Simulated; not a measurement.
**Li2Pt: what a guessed cell relaxes into**

Aim: relax a trial structure of Li2Pt and see where it ends.

Computed with an electronic-structure code (DFT PBE, scalar-relativistic, plane waves, PAW, unless a step's input says otherwise).

### Step 1. The starting structure

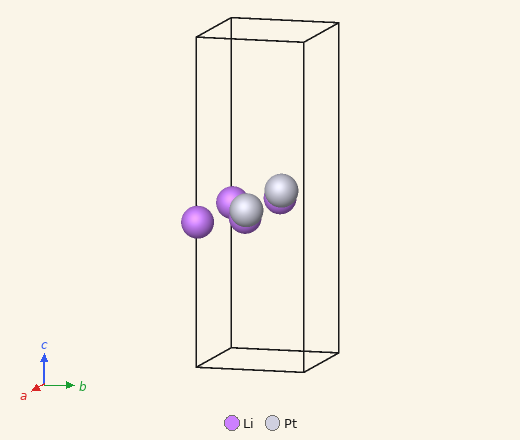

Start, viewed slightly off an axis; lithium purple, platinum light grey. 2×1×1 cells are drawn.

Coordinates:

```
CELL_PARAMETERS angstrom
4.96019 0.00000 0.00000
-0.33877 4.94861 0.00000
0.00000 0.00000 15.00000
ATOMIC_POSITIONS crystal
Li 0.17889 0.51222 0.47258
Li 0.51222 0.17889 0.47258
Pt 0.69111 0.69111 0.52742
```

A structure generator made this guess: thin slice cut from a crystal along (111). Its size is a rough estimate.

It is a sheet, periodic along a and b, with vacuum along c; volumes and pressures of the box carry no meaning, and space groups named for it are those of the box.

### Step 2. The guess as it stands, on a coarse mesh

input.yaml

```yaml
crystal:
  lattice:
    - [4.960192, 0.0, 0.0]
    - [-0.338772, 4.94861, 0.0]
    - [0.0, 0.0, 15.0]
  atoms:
    - { symbol: Li, position: [0.17889144, 0.51222477, 0.47258169] }
    - { symbol: Li, position: [0.51222477, 0.17889144, 0.47258169] }
    - { symbol: Pt, position: [0.69110888, 0.69110888, 0.52741831] }
  periodic: [true, true, false]
basis:
  ecutwfc: 420
kpoints:
  mp_grid: { grid: [4, 4, 1] }
hamiltonian:
  xc: pbe
scf:
  occupations: { method: gaussian, width: 0.1 }
  lower_state_search: "off"
output:
  forces: true
  stress: true
  eigenvalues: true
```

Command:

```bash
$ dft run input.yaml --threads 1 --pin off --max-ram 2560MiB --backend cpu --events-out ev --progress --plain --runs-dir out
```

The program printed, cut to the lines that bear on the results:

```text
[...]
SCF converged after 8 iterations
Free energy (F): -12930.424021 eV
[...]
E sigma→0 (E₀):  -12930.424021 eV
Entropy (-TS):   -0.000000 eV (-0.000 meV/atom)
Fermi energy:    -4.014420 eV
[...]
--- Forces (eV/Å), atoms counted from 1 ---
  atom   1  Li    -0.58102137     1.13977289     0.44357948
  atom   2  Li     1.17679416    -0.50182026     0.44357948
  atom   3  Pt    -0.59570425    -0.63787923    -0.88709277
[...]
--- 2D stress c σ (N/m, compression-positive) ---
       -1.991583      -0.931756       0.000000
       -0.931756      -2.119156       0.000000
        0.000000       0.000000       0.000000
  P = ½ c Tr σ = -2.0554 N/m
--- Band table (eV; the first three rows and the last of 7) ---
  k-point 0: bands = ["-99.8423", "-54.2037", "-54.1531", "-53.9816", "-51.0803", "-51.0462", "-6.4592", "-5.0654", "-4.9504", "-4.5671", "-4.5645", "-4.4307", "-2.9473", "-1.1052 (-1.1056°)", "-0.8061", "-0.5565"]
[...]
  ° read free of the cell's end (the report's vacuum.weakly_bound_levels)
```

It took 5.9 s on 1 thread of Arm Neoverse V2, shared host; peak memory 0.53 GiB.

The probe gives largest force 1.35 eV/Å, gap on this mesh 0.69 eV. A cheap, loose relaxation comes first.

(Part 1 of 3 ends here.)
